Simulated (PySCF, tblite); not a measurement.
**C3H13AsBNO: geometry, infrared bands and NMR shifts**

Wanted: the infrared bands and NMR shifts of C3H13AsBNO (`[H][As@OH24+]([H])([H])[B@H-](NC)OCC`), by calculation.

The runs use tblite 0.8.0 and PySCF 2.14.0, with density-fitted response routines of our own; the level of theory stands in each step. All values are computed, except where a source is named. Atoms count from 0, in the outputs and in this text.

## (1) The starting structure

20 atoms, charge 0, multiplicity 1; geometry from: force field or distance geometry start.

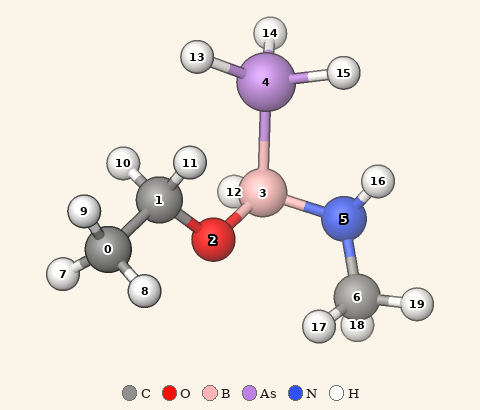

As it starts; carbon grey, oxygen red, boron pink, arsenic purple, nitrogen blue, hydrogen white, atoms numbered; sticks join atoms by distance.

## (2) Optimising the geometry with GFN2-xTB

What the job is given:

```
{"job": {"kind": "relax", "xc": "GFN2-xTB", "basis": "xTB"}, "charge": 0, "multiplicity": 1}
C      2.784800    -0.661700    -0.500100
C      1.573700     0.142600    -0.010000
O      0.465000    -0.619000     0.231600
B     -0.698900     0.144900     0.699700
As    -0.626700     2.115900     0.191000
N     -2.043500    -0.369400     0.232500
C     -2.103000    -1.748700    -0.112700
H      3.298900    -1.097900     0.382100
H      2.423900    -1.394900    -1.235100
H      3.439600     0.056900    -1.027100
H      1.894300     0.780400     0.820300
H      1.319300     0.814200    -0.862700
H     -0.666900     0.128900     1.928700
H      0.802200     2.637200    -0.111400
H     -1.237000     2.913100     1.399200
H     -1.598600     2.267600    -1.041300
H     -2.427800     0.292900    -0.462600
H     -1.195800    -2.213900    -0.495100
H     -2.473800    -2.286000     0.816700
H     -2.934900    -1.892500    -0.846900
```

Run with:

```
$ OMP_NUM_THREADS=1 python probes_run.py task.json out
```

This one command runs all jobs of the session in turn.

Log:

```text
step      E/eV     max force
  0    -641.66698    2.516
  1    -641.92367    1.430
  2    -642.17177    1.287
  3    -642.40746    1.468
  4    -642.59376    0.831
  5    -642.69593    0.658
  6    -642.76633    0.626
  7    -642.83853    0.977
  8    -642.91878    1.192
  9    -643.00468    1.078
 10    -643.10636    0.712
 11    -643.21744    0.930
 12    -643.35176    0.977
 13    -643.47614    0.765
 14    -643.55398    0.496
 15    -643.61028    0.538
 16    -643.64981    0.437
 17    -643.67643    0.417
 18    -643.69918    0.349
 19    -643.72466    0.359
 20    -643.75499    0.445
 21    -643.79003    0.452
 22    -643.83615    0.493
 23    -643.88607    0.476
 24    -643.93812    0.588
 25    -643.99996    0.597
 26    -644.07154    0.594
 27    -644.12110    0.702
 28    -644.12238    0.544
 29    -644.17492    0.375
 30    -644.19654    0.390
 31    -644.24132    0.419
 32    -644.27763    0.522
 33    -644.32933    0.619
 34    -644.38199    0.511
 35    -644.43388    0.630
 36    -644.48429    1.050
 37    -644.53618    0.480
 38    -644.57987    0.394
 39    -644.60109    0.628
 40    -644.63185    0.436
 41    -644.65359    0.421
 42    -644.67265    0.410
 43    -644.68938    0.360
 44    -644.70274    0.288
 45    -644.71105    0.200
 46    -644.71898    0.195
 47    -644.72834    0.251
 48    -644.73783    0.239
 49    -644.74670    0.254
 50    -644.75539    0.294
 51    -644.76606    0.265
 52    -644.77642    0.250
 53    -644.78342    0.217
 54    -644.78809    0.131
 55    -644.79223    0.147
 56    -644.79627    0.144
 57    -644.79990    0.125
 58    -644.80289    0.151
 59    -644.80566    0.149
 60    -644.80807    0.127
 61    -644.80983    0.079
 62    -644.81115    0.084
 63    -644.81252    0.093
 64    -644.81413    0.110
 65    -644.81608    0.110
 66    -644.81857    0.135
 67    -644.82192    0.149
 68    -644.82624    0.165
 69    -644.83107    0.164
 70    -644.83591    0.178
 71    -644.84100    0.184
 72    -644.84718    0.225
 73    -644.85436    0.265
 74    -644.86127    0.198
 75    -644.86575    0.235
 76    -644.86959    0.217
 77    -644.87389    0.164
 78    -644.88296    0.231
 79    -644.88773    0.172
 80    -644.89479    0.188
 81    -644.89927    0.117
 82    -644.90186    0.149
 83    -644.90513    0.112
 84    -644.90725    0.098
 85    -644.90900    0.078
 86    -644.91003    0.073
 87    -644.91135    0.076
 88    -644.91242    0.081
 89    -644.91359    0.087
 90    -644.91500    0.107
 91    -644.91658    0.109
 92    -644.91811    0.110
 93    -644.92004    0.119
 94    -644.92257    0.106
 95    -644.92528    0.123
 96    -644.92876    0.148
 97    -644.93347    0.166
 98    -644.93931    0.259
 99    -644.94560    0.256
100    -644.94428    0.454
101    -644.95599    0.209
102    -644.96036    0.150
103    -644.96678    0.156
104    -644.96975    0.147
105    -644.97541    0.140
106    -644.97800    0.102
107    -644.98125    0.114
108    -644.98400    0.134
109    -644.98681    0.137
110    -644.98964    0.119
111    -644.99275    0.095
112    -644.99602    0.117
113    -644.99950    0.134
114    -645.00351    0.137
115    -645.00833    0.131
116    -645.01354    0.167
117    -645.01898    0.164
118    -645.02369    0.138
119    -645.02642    0.085
120    -645.02789    0.099
121    -645.02909    0.071
122    -645.03003    0.058
123    -645.03080    0.060
124    -645.03141    0.053
125    -645.03199    0.065
126    -645.03267    0.066
127    -645.03359    0.064
128    -645.03467    0.075
129    -645.03563    0.092
130    -645.03659    0.102
131    -645.03782    0.104
132    -645.03975    0.115
133    -645.04234    0.132
134    -645.04516    0.128
135    -645.04841    0.150
136    -645.05171    0.190
137    -645.05580    0.179
138    -645.05944    0.142
139    -645.06280    0.103
140    -645.06448    0.094
141    -645.06625    0.105
142    -645.06759    0.074
143    -645.06855    0.129
144    -645.06976    0.086
145    -645.07122    0.063
146    -645.07253    0.082
147    -645.07315    0.095
148    -645.07383    0.064
149    -645.07476    0.055
150    -645.07556    0.086
151    -645.07661    0.080
152    -645.07761    0.083
153    -645.07788    0.133
154    -645.07942    0.114
155    -645.08049    0.087
156    -645.08240    0.088
157    -645.08353    0.056
158    -645.08476    0.074
159    -645.08605    0.060
160    -645.08701    0.091
161    -645.08845    0.074
162    -645.08955    0.121
163    -645.09084    0.088
164    -645.09229    0.080
165    -645.09308    0.107
166    -645.09373    0.118
167    -645.09536    0.123
168    -645.09673    0.097
169    -645.09917    0.099
170    -645.10171    0.129
171    -645.10338    0.089
172    -645.10212    0.174
173    -645.10514    0.131
174    -645.10602    0.099
175    -645.10696    0.085
176    -645.10795    0.076
177    -645.10889    0.064
178    -645.10985    0.081
179    -645.11063    0.087
180    -645.11129    0.061
181    -645.11168    0.051
182    -645.11195    0.030
183    -645.11215    0.044
184    -645.11233    0.038
185    -645.11255    0.039
186    -645.11282    0.049
187    -645.11321    0.048
188    -645.11371    0.047
189    -645.11431    0.060
190    -645.11497    0.073
191    -645.11574    0.072
192    -645.11668    0.067
193    -645.11776    0.061
194    -645.11883    0.064
195    -645.11966    0.051
196    -645.12018    0.050
197    -645.12050    0.038
198    -645.12070    0.028
199    -645.12080    0.023
200    -645.12092    0.020
201    -645.12099    0.016
202    -645.12106    0.016
203    -645.12111    0.016
204    -645.12115    0.011
205    -645.12117    0.009
```

Along the way: (not every step is listed)

| step | energy from step 0 (eV) | largest force (eV/Å) |
| --- | --- | --- |
| 0 | 0.0000 | 2.5162 |
| 1 | -0.2567 | 1.4300 |
| 2 | -0.5048 | 1.2870 |
| 3 | -0.7405 | 1.4676 |
| 4 | -0.9268 | 0.8311 |
| 5 | -1.0290 | 0.6583 |
| 6 | -1.0994 | 0.6264 |
| 7 | -1.1716 | 0.9774 |
| 8 | -1.2518 | 1.1923 |
| 27 | -2.4541 | 0.7019 |
| 46 | -3.0520 | 0.1946 |
| 65 | -3.1491 | 0.1099 |
| 84 | -3.2403 | 0.0985 |
| 103 | -3.2998 | 0.1564 |
| 122 | -3.3631 | 0.0579 |
| 141 | -3.3993 | 0.1054 |
| 160 | -3.4200 | 0.0909 |
| 179 | -3.4437 | 0.0871 |
| 198 | -3.4537 | 0.0282 |
| 200 | -3.4539 | 0.0197 |
| 201 | -3.4540 | 0.0162 |
| 202 | -3.4541 | 0.0164 |
| 203 | -3.4541 | 0.0156 |
| 204 | -3.4542 | 0.0112 |
| 205 | -3.4542 | 0.0085 |

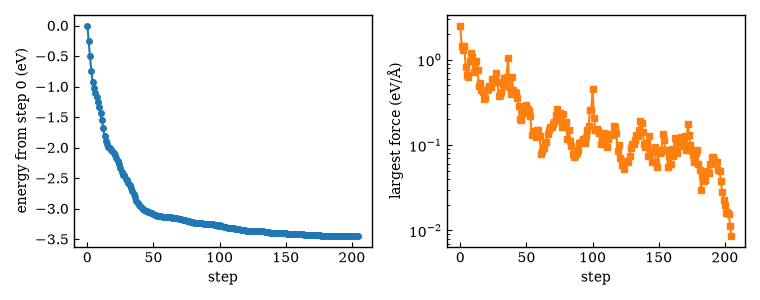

Energy and force, step by step.

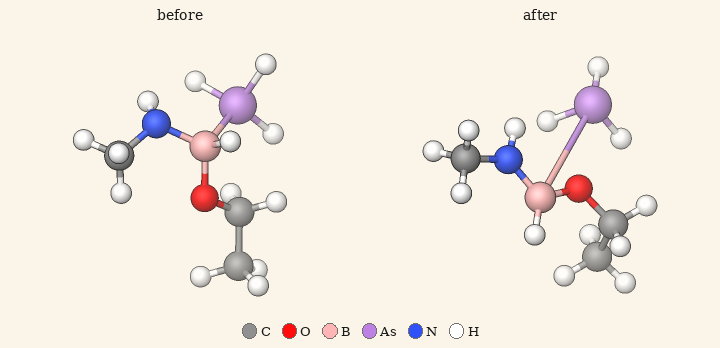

Before and after, at one scale.

Distances of close pairs at the start and the end, largest changes first:

| bond | before (Å) | after (Å) | change (Å) |
| --- | --- | --- | --- |
| B3–As4 | 2.037 | 3.718 | +1.682 |
| B3–N5 | 1.514 | 1.389 | -0.125 |
| O2–B3 | 1.469 | 1.368 | -0.101 |
| As4–H15 | 1.577 | 1.492 | -0.084 |
| As4–H13 | 1.551 | 1.490 | -0.061 |
| As4–H14 | 1.571 | 1.518 | -0.053 |
| B3–H12 | 1.230 | 1.178 | -0.052 |
| C6–H18 | 1.136 | 1.088 | -0.048 |

The final coordinates are the input of the step that follows.

## (3) Vibrational analysis with GFN2-xTB

What the job is given:

```
{"job": {"kind": "ir", "xc": "GFN2-xTB", "basis": "xTB"}, "charge": 0, "multiplicity": 1}
C      2.529676     0.027356    -0.671357
C      1.796189     0.279465     0.641426
O      0.400006     0.215681     0.472877
B     -0.273196    -0.973822     0.521854
As    -0.730617     2.652684    -0.160795
N     -1.646904    -0.918433     0.324467
C     -2.601073    -1.998281     0.345285
H      2.314411    -0.975962    -1.031404
H      2.197824     0.743155    -1.420727
H      3.601912     0.133128    -0.527258
H      2.119292    -0.447441     1.396873
H      2.022585     1.289403     1.004592
H      0.267335    -1.998683     0.733294
H      0.679397     2.936382    -0.550235
H     -1.125244     3.957435    -0.828839
H     -0.945652     1.963459    -1.466926
H     -2.063705    -0.012329     0.157952
H     -3.117826    -2.086298    -0.615452
H     -2.077471    -2.930897     0.545158
H     -3.352088    -1.845322     1.126179
```

Log:

```text
mode    cm-1     km/mol
  1      31.7      0.66
  2      49.1      0.12
  3      71.3      0.15
  4      79.3      0.19
  5     101.6      2.23
  6     121.7      8.36
  7     147.9      0.32
  8     174.4      5.86
  9     200.5      0.53
 10     230.7      0.13
 11     245.7      1.66
 12     261.0      1.32
 13     366.5      1.87
 14     410.7     11.04
 15     479.7      4.68
 16     633.6    132.80
 17     809.3     29.16
 18     826.8      5.38
 19     914.5     29.46
 20     984.7     10.34
 21    1012.4    246.43
 22    1020.5     37.43
 23    1036.8    112.86
 24    1053.3    104.59
 25    1076.9      7.61
 26    1095.2      6.44
 27    1113.8      1.41
 28    1118.1     25.20
 29    1159.1     33.06
 30    1199.6    293.31
 31    1262.0     65.25
 32    1268.5     16.71
 33    1335.1      6.61
 34    1395.4     12.38
 35    1412.6     34.20
 36    1467.2    179.91
 37    1472.5     87.11
 38    1478.2      1.43
 39    1481.7      5.06
 40    1493.4      1.45
 41    1505.0    111.70
 42    1839.0    901.06
 43    1983.6    790.71
 44    2003.2    515.38
 45    2554.1    179.38
 46    2897.6     57.76
 47    2912.5     46.76
 48    2928.1     48.45
 49    2953.0     65.99
 50    3029.6     29.46
 51    3032.0     25.86
 52    3039.6     21.03
 53    3041.9     35.04
 54    3411.7      8.42
```

The strongest bands and the atoms that carry them (share of the mass-weighted mode):

| cm⁻¹ | km/mol | atoms |
| --- | --- | --- |
| 634 | 132.8 | H16 70 %, N5 13 %, B3 12 % |
| 1012 | 246.4 | H15 42 %, H13 39 %, H14 17 % |
| 1200 | 293.3 | O2 33 %, B3 23 %, C1 15 % |
| 1467 | 179.9 | N5 22 %, B3 15 %, H11 14 %, H10 14 % |
| 1839 | 901.1 | H14 98 % |
| 1984 | 790.7 | H15 87 %, H13 12 % |
| 2003 | 515.4 | H13 87 %, H15 12 % |
| 2554 | 179.4 | H12 92 % |

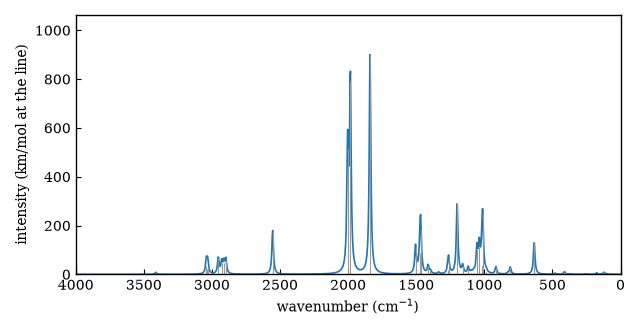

The infrared spectrum from these modes, unscaled. Lines are broadened to a width of 14 cm⁻¹ (Lorentzian).

The optimised geometry no longer has the bonds of the starting formula, so what follows describes that rearranged structure.

## (4) Shielding tensors: PBE0/pcSseg-1

The job, as its differences from that of step 3:

```diff
@@ -1,2 +1,2 @@
-{"job": {"kind": "ir", "xc": "GFN2-xTB", "basis": "xTB"}, "charge": 0, "multiplicity": 1}
+{"job": {"kind": "nmr", "xc": "PBE0", "basis": "pcSseg-1"}, "charge": 0, "multiplicity": 1}
 C      2.529676     0.027356    -0.671357
```

Method: GIAO PBE0/pcSseg-1 NMR shielding, non-relativistic, gas phase.

Log:

```text
coarse grid: 70488 points
cycle   1  E = -2511.9328821542  dE = -3.392e-01  |g| = 9.157e-01  |ddm| = 3.659e+00
cycle   2  E = -2511.8461453346  dE =  8.674e-02  |g| = 1.044e+00  |ddm| = 1.308e+00
cycle   3  E = -2512.0180276437  dE = -1.719e-01  |g| = 2.541e-01  |ddm| = 9.751e-01
cycle   4  E = -2512.0283614598  dE = -1.033e-02  |g| = 6.039e-02  |ddm| = 1.712e-01
cycle   5  E = -2512.0288823965  dE = -5.209e-04  |g| = 1.978e-02  |ddm| = 5.026e-02
cycle   6  E = -2512.0289631268  dE = -8.073e-05  |g| = 4.570e-03  |ddm| = 1.445e-02
cycle   7  E = -2512.0289667634  dE = -3.637e-06  |g| = 9.553e-04  |ddm| = 3.846e-03
final grid: 149944 points
cycle   8  E = -2512.0289705923  dE = -1.633e-08  |g| = 1.118e-03  |ddm| = 2.627e-03
cycle   9  E = -2512.0289704854  dE =  1.069e-07  |g| = 1.381e-03  |ddm| = 2.258e-03
cycle  10  E = -2512.0289708783  dE = -3.930e-07  |g| = 1.147e-04  |ddm| = 1.117e-03
cycle  11  E = -2512.0289708814  dE = -3.009e-09  |g| = 2.528e-05  |ddm| = 1.054e-04
cycle  12  E = -2512.0289708815  dE = -1.100e-10  |g| = 3.205e-06  |ddm| = 1.629e-05
converged SCF energy = -2512.0289708815

GIAO shielding tensors (ppm)
atom      isotropic    diamagn.    paramagn.     s11        s22        s33       span
  0 C      165.977     249.988     -84.011    147.264    164.370    186.297     39.034
  1 C      121.600     242.349    -120.749     92.596    104.798    167.406     74.810
  2 O      198.693     402.844    -204.151     66.418    221.854    307.807    241.388
  3 B       73.620     201.462    -127.842     50.473     81.394     88.992     38.518
  4 As    1967.030    2877.081    -910.051   1860.094   1998.936   2042.060    181.966
  5 N      172.077     327.505    -155.429     86.902    208.980    220.348    133.445
  6 C      153.577     240.246     -86.670    131.067    142.945    186.718     55.651
  7 H       30.609      31.674      -1.064     26.932     29.388     35.508      8.576
  8 H       30.389      31.954      -1.565     26.000     30.878     34.289      8.289
  9 H       30.882      28.337       2.545     27.056     27.282     38.308     11.252
 10 H       27.841      30.376      -2.535     23.091     27.633     32.799      9.708
 11 H       27.735      30.921      -3.186     23.502     28.154     31.549      8.047
 12 H       27.510      34.266      -6.756     25.173     28.046     29.312      4.139
 13 H       29.792      31.359      -1.567     21.798     26.486     41.091     19.293
 14 H       29.587      29.006       0.581     22.041     23.098     43.621     21.580
 15 H       29.635      32.073      -2.437     22.832     25.790     40.283     17.451
 16 H       28.289      37.101      -8.812     18.975     30.493     35.400     16.425
 17 H       28.770      27.275       1.494     23.505     27.081     35.723     12.218
 18 H       28.792      28.014       0.778     25.082     27.495     33.800      8.718
 19 H       28.771      26.314       2.457     23.529     26.945     35.840     12.312
```

Run time: 40 s. Hardware: 1 thread of Arm Neoverse V2, shared host; peak memory 0.9 GiB.

Shifts follow as δ = σ(reference) − σ, with reference shieldings (ppm) from runs at the same level and on the same kind of geometry: ¹H TMS 31.72, ¹³C TMS 186.9, ¹⁵N NH3 267.7, ¹⁷O H2O 336.1, ¹¹B BF3·OEt2 100.1, ⁷⁵As AsH3 1989. The references are single molecules in the gas phase, so shifts against H2O, NH3, PH3, H3PO4 or CFCl3 are not on the usual liquid scales and can be off by tens of ppm. Shifts against hydride references such as AlH4− lie on their own scale. Each atom is listed at this fixed geometry, with no averaging over motion; a spectrum would average atoms that exchange fast.

| atoms | σ (ppm) | δ (ppm) |
| --- | --- | --- |
| C1 | 121.6 | 65.3 |
| C6 | 153.6 | 33.3 |
| C0 | 166.0 | 20.9 |
| H12 | 27.51 | 4.21 |
| H11 | 27.73 | 3.98 |
| H10 | 27.84 | 3.88 |
| H16 | 28.29 | 3.43 |
| H17 | 28.77 | 2.95 |
| H19 | 28.77 | 2.95 |
| H18 | 28.79 | 2.92 |
| H14 | 29.59 | 2.13 |
| H15 | 29.64 | 2.08 |
| H13 | 29.79 | 1.92 |
| H8 | 30.39 | 1.33 |
| H7 | 30.61 | 1.11 |
| H9 | 30.88 | 0.83 |
| O2 | 198.7 | 137.4 |
| B3 | 73.6 | 26.4 |
| As4 | 1967 | 22 |
| N5 | 172.1 | 95.7 |

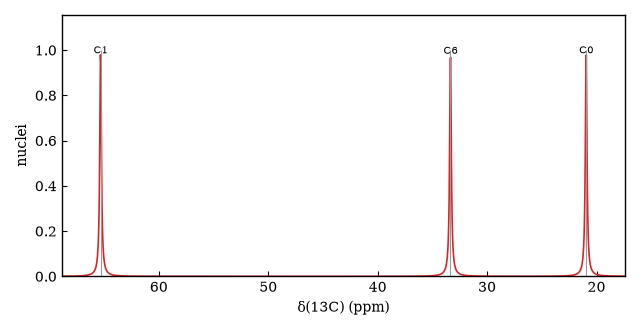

¹³C lines at the computed shifts, without couplings. Lines are broadened to a width of 0.18 ppm (Lorentzian).

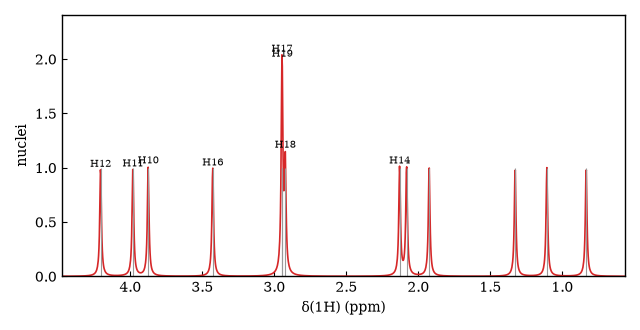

¹H lines at the computed shifts, without couplings. Lines are broadened to a width of 0.01 ppm (Lorentzian).

The run also stored atomic charges by several schemes (e):

| atoms | Mulliken | IAO | Hirshfeld | ESP fit |
| --- | --- | --- | --- | --- |
| C0 | -0.31 | -0.43 | -0.12 | -0.32 |
| C1 | 0.03 | -0.04 | 0.01 | 0.23 |
| O2 | -0.54 | -0.40 | -0.15 | -0.51 |
| B3 | 0.42 | 0.23 | 0.16 | 0.43 |
| As4 | -0.13 | 0.09 | 0.09 | -0.13 |
| N5 | -0.54 | -0.40 | -0.18 | -0.49 |
| C6 | -0.08 | -0.29 | -0.06 | -0.15 |

ESP fit charges:

C0 -0.32; C1 0.23; O2 -0.51; B3 0.43; As4 -0.13; N5 -0.49; C6 -0.15; H7 0.10; H8 0.09; H9 0.08; H10 0.02; H11 0.06; H12 -0.09; H13 0.05; H14 -0.01; H15 0.04; H16 0.33; H17 0.09; H18 0.09; H19 0.08

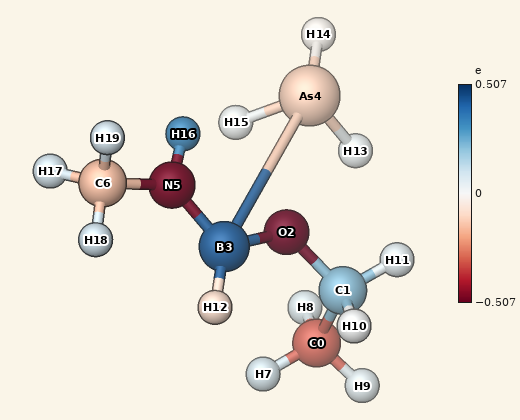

ESP fit charges, as colours on the atoms.

Mayer bond orders: C0–C1 1.06, C1–O2 0.88, O2–B3 1.07, B3–As4 -0.01, B3–N5 1.28, N5–C6 0.98.

Orbitals, density, ELF and potential are computed afterwards from the orbital file.

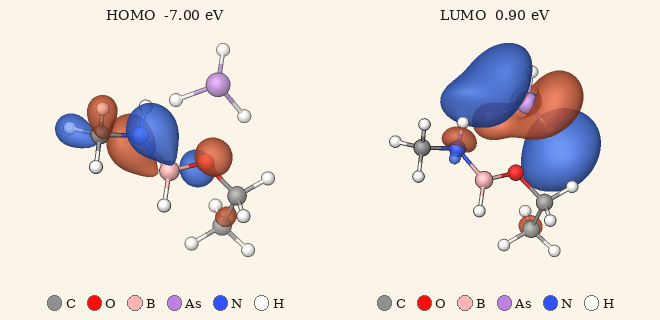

Frontier orbitals at PBE0/pcSseg-1; each surface holds 70 % of the orbital's density, blue and red mark the sign.

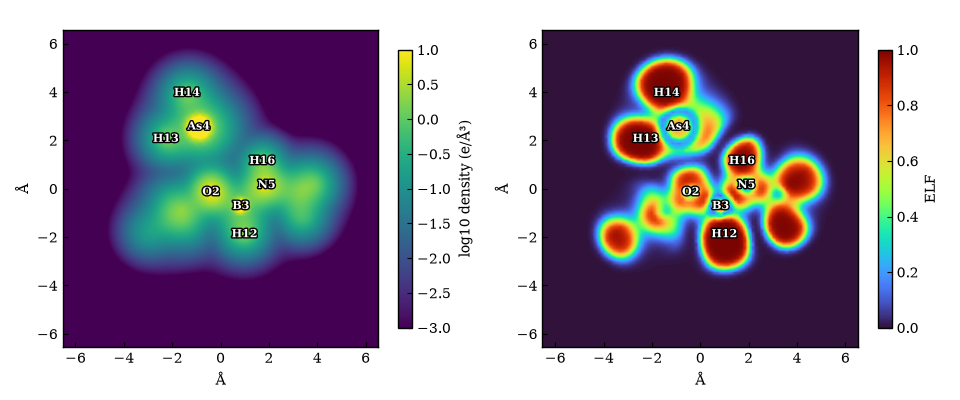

Density (left) and ELF (right) in a plane through or near 8 of the atoms.

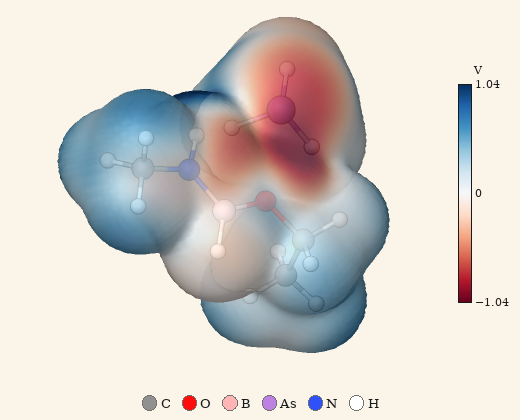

Electrostatic potential on the surface of density 0.002 e/bohr³; red is low, blue high. It runs from -0.91 V near O2 to 1.04 V near H16.

## (5) Results

| quantity | value |
| --- | --- |
| strongest single infrared mode (GFN2-xTB) | 1839 cm⁻¹, 901 km/mol |
| zero-point energy (GFN2-xTB) | 99.0 kcal/mol |
| ¹³C shifts against TMS (PBE0/pcSseg-1) | 65.3, 33.3, 20.9 ppm |
| ¹H shifts against TMS (PBE0/pcSseg-1) | 4.21, 3.98, 3.88, 3.43, 2.95, 2.95, 2.92, 2.13, 2.08, 1.92, 1.33, 1.11, 0.83 ppm |
| ¹⁷O shifts against H2O (PBE0/pcSseg-1) | 137.4 ppm |
| ¹¹B shifts against BF3·OEt2 (PBE0/pcSseg-1) | 26.4 ppm |
| ⁷⁵As shifts against AsH3 (PBE0/pcSseg-1) | 22 ppm |
| ¹⁵N shifts against NH3 (PBE0/pcSseg-1) | 95.7 ppm |
| surface potential, least and greatest | -0.91 V and 1.04 V |

What this shows: The optimisation took 205 steps and gained 3.454 eV; among the close pairs (by a distance rule), B3–As4 changed most, from 2.037 to 3.718 Å. No mode is imaginary among the 54: a minimum at this level. The strongest single mode, at 1839 cm⁻¹, moves mainly H14. Unscaled tight-binding wavenumbers are off by several per cent, some by more. Its intensities can rank the bands wrongly. The structure rearranged or came apart on optimisation; the results belong to the end geometry, not to the formula as drawn. Shifts at one fixed geometry are not the observed spectrum, which averages over the motion. At PBE0/pcSseg-1: The widest tensor belongs to O2: span 241 ppm, with a paramagnetic part of -204 ppm. Spin-orbit coupling is left out, which matters for shieldings and couplings at and beside the heavy atoms.
